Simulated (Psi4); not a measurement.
**Run report: AlH₃O₂, single-point calculation**

AlH₃O₂, computed with PBE/def2-TZVPP, RKS, dispersion D4 (Psi4 1.11).

The geometry was optimised with PBE0/def2-TZVP.

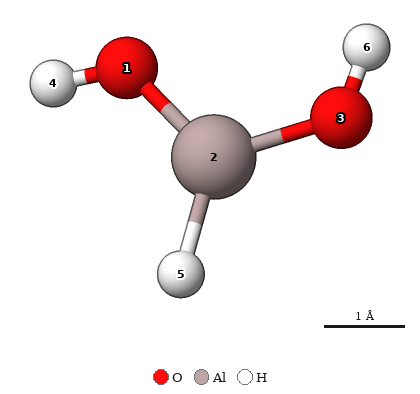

The structure as given in the input (ball-and-stick view, seen at an oblique angle; atoms are numbered from 1 in the order of the input). Sticks mark near contacts. Bond lengths as drawn: Al–H 1.57 Å, Al–O 1.69 Å and H–O 0.96 Å.

The input (alh3o2.inp):
```
memory 3300 MB

molecule molecule1 {
  O     -1.402998    -0.521011    -0.287920
  Al     0.121018     0.212045    -0.387011
  O      1.165188     0.075376     0.933356
  H     -2.056584    -0.488668    -0.983732
  H      0.602507     1.013346    -1.650068
  H      0.940856    -0.405677     1.728327
  symmetry c1
}

set basis def2-TZVPP
set scf_type df
set dft_radial_points 99
set dft_spherical_points 590

e_tot, wfn = energy("pbe-d4", return_wfn=True)
```

Run on 2 threads of AMD EPYC (Zen 3), 128 GiB of memory available, shared host.

Launch command:
```bash
psi4 -n 2 alh3o2.inp alh3o2.out
```

What the program printed:
```
Psi4 1.11 release

   => Loading Basis Set <=

    Name: DEF2-TZVPP
    Role: ORBITAL
    Keyword: BASIS

   => PBE-D4(BJ,EEQ)ATM: Empirical Dispersion <=

        a1 =       0.385750
        a2 =       4.806885
       alp =      16.000000
        s6 =       1.000000
        s8 =       0.959481
        s9 =       1.000000
        ga =       3.000000
        gc =       2.000000
        wf =       6.000000

         ---------------------------------------------------------
                                   SCF
                              RKS Reference
                        2 Threads,   3147 MiB Core
         ---------------------------------------------------------

  ==> Geometry <==

    Molecular point group: c1
    Full point group: C1

    Geometry (in Angstrom), charge = 0, multiplicity = 1:

       Center              X                  Y                   Z               Mass
    ------------   -----------------  -----------------  -----------------  -----------------
         O           -1.385968586940    -0.500256672821    -0.271289312617    15.994914619570
         AL           0.138047413060     0.232799327179    -0.370380312617    26.981538530000
         O            1.182217413060     0.096130327179     0.949986687383    15.994914619570
         H           -2.039554586940    -0.467913672821    -0.967101312617     1.007825032230
         H            0.619536413060     1.034100327179    -1.633437312617     1.007825032230
         H            0.957885413060    -0.384922672821     1.744957687383     1.007825032230

  Running in c1 symmetry.

  Rotational constants: A =      0.99457  B =      0.22410  C =      0.18289 [cm^-1]
  Rotational constants: A =  29816.41494  B =   6718.41884  C =   5482.98050 [MHz]
  Nuclear repulsion =  101.716645787153269

  Charge       = 0
  Multiplicity = 1
  Electrons    = 32
  Nalpha       = 16
  Nbeta        = 16

  ==> Algorithm <==

  SCF Algorithm Type is DF.
  DIIS enabled.
  MOM disabled.
  Fractional occupation disabled.
  Guess Type is SAD.
  Energy threshold   = 1.00e-06
  Density threshold  = 1.00e-06
  Integral threshold = 1.00e-12

  ==> Primary Basis <==

  Basis Set: DEF2-TZVPP
    Blend: DEF2-TZVPP
    Number of shells: 54
    Number of basis functions: 146
    Number of Cartesian functions: 165
    Spherical Harmonics?: true
    Max angular momentum: 3

  ==> DFT Potential <==

   => LibXC <=

    Version 7.1.2

   => Composite Functional: PBE-D4BJEEQATM <=

    PBE GGA Exchange-Correlation Functional

    Deriv               =              1
    GGA                 =           TRUE
    Meta                =          FALSE

    Exchange Hybrid     =          FALSE
    MP2 Hybrid          =          FALSE

   => Exchange Functionals <=

    1.0000     XC_GGA_X_PBE

   => Correlation Functionals <=

    1.0000     XC_GGA_C_PBE

   => LibXC Density Thresholds  <==

    XC_GGA_C_PBE:  1.00E-12
    XC_GGA_X_PBE:  1.00E-15

   => Molecular Quadrature <=

    Radial Scheme          =       TREUTLER
    Pruning Scheme         =           NONE
    Nuclear Scheme         =       TREUTLER

    Blocking Scheme        =         OCTREE
    BS radius alpha        =              1
    Pruning alpha          =              1
    Radial Points          =             99
    Spherical Points       =            590
    Total Points           =         336601
    Total Blocks           =           2458
    Max Points             =            256
    Max Functions          =            144
    Weights Tolerance      =       1.00E-15

   => Loading Basis Set <=

    Name: (DEF2-TZVPP AUX)
    Role: JKFIT
    Keyword: DF_BASIS_SCF

  ==> Integral Setup <==

  DFHelper Memory: AOs need 0.057 GiB; user supplied 1.307 GiB.
  SCF_SUBTYPE=INCORE selected. In-core MEM_DF algorithm will be used.
  Using in-core AOs.

  ==> MemDFJK: Density-Fitted J/K Matrices <==

    J tasked:                   Yes
    K tasked:                    No
    wK tasked:                   No
    Memory [MiB]:              1338
    Algorithm:                 Core
    Schwarz Cutoff:           1E-12
    Mask sparsity (%):       3.0212
    Fitting Condition:        1E-10

   => Auxiliary Basis Set <=

  Basis Set: (DEF2-TZVPP AUX)
    Blend: DEF2-UNIVERSAL-JKFIT
    Number of shells: 106
    Number of basis functions: 336
    Number of Cartesian functions: 401
    Spherical Harmonics?: true
    Max angular momentum: 4

  Cached 100.0% of DFT collocation blocks in 0.998 [GiB].

  Minimum eigenvalue in the overlap matrix is 1.7650129077E-03.
  Reciprocal condition number of the overlap matrix is 3.1912910800E-04.
    Using symmetric orthogonalization.

  ==> Pre-Iterations <==

  SCF Guess: Superposition of Atomic Densities via on-the-fly atomic UHF (no occupation information).

   -------------------------
    Irrep   Nso     Nmo
   -------------------------
     A        146     146
   -------------------------
    Total     146     146
   -------------------------

  ==> Iterations <==

                           Total Energy        Delta E     RMS |[F,P]|

   @DF-RKS iter SAD:  -393.86936611315321   -3.93869e+02   0.00000e+00
   @DF-RKS iter   1:  -394.02668917244074   -1.57323e-01   8.54970e-03 ADIIS/DIIS
   @DF-RKS iter   2:  -390.93314587994911    3.09354e+00   1.87742e-02 ADIIS/DIIS
   @DF-RKS iter   3:  -394.55238332499971   -3.61924e+00   1.23105e-03 ADIIS/DIIS
   @DF-RKS iter   4:  -394.56821578955294   -1.58325e-02   5.94553e-04 ADIIS/DIIS
   @DF-RKS iter   5:  -394.57076958626476   -2.55380e-03   3.39177e-04 ADIIS/DIIS
   @DF-RKS iter   6:  -394.57159160253354   -8.22016e-04   9.79613e-05 DIIS
   @DF-RKS iter   7:  -394.57166604812323   -7.44456e-05   1.63985e-05 DIIS
   @DF-RKS iter   8:  -394.57166838974581   -2.34162e-06   3.36561e-06 DIIS
   @DF-RKS iter   9:  -394.57166850683052   -1.17085e-07   7.57757e-07 DIIS
  Energy and wave function converged.

  ==> Post-Iterations <==

   Electrons on quadrature grid:
      Ntotal   =   31.9999997920 ; deviation = -2.080e-07

    Orbital Energies [Eh]
    ---------------------

    Doubly Occupied:

       1A    -55.360120     2A    -18.736235     3A    -18.734213
       4A     -3.922170     5A     -2.529257     6A     -2.522085
       7A     -2.521018     8A     -0.892565     9A     -0.884028
      10A     -0.461830    11A     -0.439124    12A     -0.324037
      13A     -0.291644    14A     -0.288690    15A     -0.272933
      16A     -0.269297

    Virtual:

      17A     -0.031159    18A     -0.030048    19A      0.006884
      20A      0.055236    21A      0.075652    22A      0.103418
      23A      0.138687    24A      0.156648    25A      0.184286
      26A      0.193749    27A      0.207070    28A      0.214758
      29A      0.260671    30A      0.310856    31A      0.374057
      32A      0.381065    33A      0.417576    34A      0.435966
      35A      0.467613    36A      0.470248    37A      0.496166
      38A      0.550045    39A      0.569968    40A      0.571946
      41A      0.628033    42A      0.649127    43A      0.665775
      44A      0.667804    45A      0.677696    46A      0.725091
      47A      0.743104    48A      0.746820    49A      0.773425
      50A      0.777287    51A      0.780253    52A      0.863316
      53A      0.905175    54A      0.921317    55A      1.002038
      56A      1.045848    57A      1.075376    58A      1.077804
      59A      1.083764    60A      1.223206    61A      1.242218
      62A      1.277260    63A      1.388535    64A      1.641568
      65A      1.748240    66A      1.762896    67A      1.813678
      68A      1.817844    69A      1.860626    70A      1.861745
      71A      1.893328    72A      1.907501    73A      1.960820
      74A      2.020686    75A      2.083320    76A      2.181362
      77A      2.375299    78A      2.515660    79A      2.538038
      80A      2.549656    81A      2.591778    82A      2.792210
      83A      2.803503    84A      3.020636    85A      3.047636
      86A      3.080794    87A      3.095394    88A      3.139743
      89A      3.162366    90A      3.202744    91A      3.228672
      92A      3.256512    93A      3.261242    94A      3.278832
      95A      3.300444    96A      3.342362    97A      3.382166
      98A      3.444092    99A      3.465035   100A      3.548735
     101A      3.613433   102A      3.661543   103A      3.763964
     104A      3.796153   105A      3.807795   106A      3.855524
     107A      3.955348   108A      3.968950   109A      4.069083
     110A      4.091365   111A      4.169096   112A      4.178350
     113A      4.220643   114A      4.450902   115A      4.827889
     116A      4.838116   117A      5.040312   118A      5.052021
     119A      5.065359   120A      5.091358   121A      5.306693
     122A      5.332145   123A      5.335988   124A      5.350613
     125A      6.246504   126A      6.319065   127A      6.376398
     128A      6.411241   129A      6.436579   130A      6.437698
     131A      6.490637   132A      6.503278   133A      6.529355
     134A      6.541038   135A      6.626681   136A      6.670167
     137A      7.089763   138A      7.127490   139A      7.266516
     140A      7.314857   141A      8.445291   142A      9.012588
     143A      9.445643   144A      9.575249   145A     43.243304
     146A     43.244863

    Final Occupation by Irrep:
              A
    DOCC [    16 ]
    NA   [    16 ]
    NB   [    16 ]

  @DF-RKS Final Energy:  -394.57166850683052

   => Energetics <=

    Nuclear Repulsion Energy =            101.7166457871532685
    One-Electron Energy =                -749.5221474018615027
    Two-Electron Energy =                 289.9910163195864925
    DFT Exchange-Correlation Energy =     -36.7545822622545018
    Empirical Dispersion Energy =          -0.0026009494542929
    VV10 Nonlocal Energy =                  0.0000000000000000
    Total Energy =                       -394.5716685068305196

Computation Completed

Properties will be evaluated at   0.000000,   0.000000,   0.000000 [a0]

Properties computed using the SCF density matrix

 Multipole Moments:

 ------------------------------------------------------------------------------------
     Multipole            Electronic (a.u.)      Nuclear  (a.u.)        Total (a.u.)
 ------------------------------------------------------------------------------------

 L = 1.  Multiply by 2.5417464519 to convert [e a0] to [Debye]
 Dipole X            :          0.1073795           -0.5622422           -0.4548628
 Dipole Y            :         -0.0976891           -0.0479150           -0.1456041
 Dipole Z            :          0.3136243           -0.4553220           -0.1416976
 Magnitude           :                                                    0.4981756

 ------------------------------------------------------------------------------------

	total time  =         10 seconds =       0.17 minutes

    Psi4 run time: 0:00:10.29
```

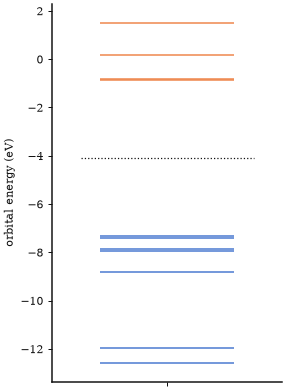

Orbital energies near the frontier; the dotted line parts filled from empty levels, and levels within 0.02 eV of each other stand side by side. Highest filled −7.33 eV, lowest empty −0.85 eV, 6.48 eV apart.

Results in brief:

| quantity | value |
| --- | --- |
| outcome | converged |
| total energy | −394.571669 hartree |
| dispersion energy | −0.002601 hartree |
| basis functions | 146 |
| HOMO | −7.33 eV |
| LUMO | −0.85 eV |
| dipole moment | 1.27 D |
| wall time | 12 s (CPU time 33 s) |
| peak memory | 1.3 GiB |
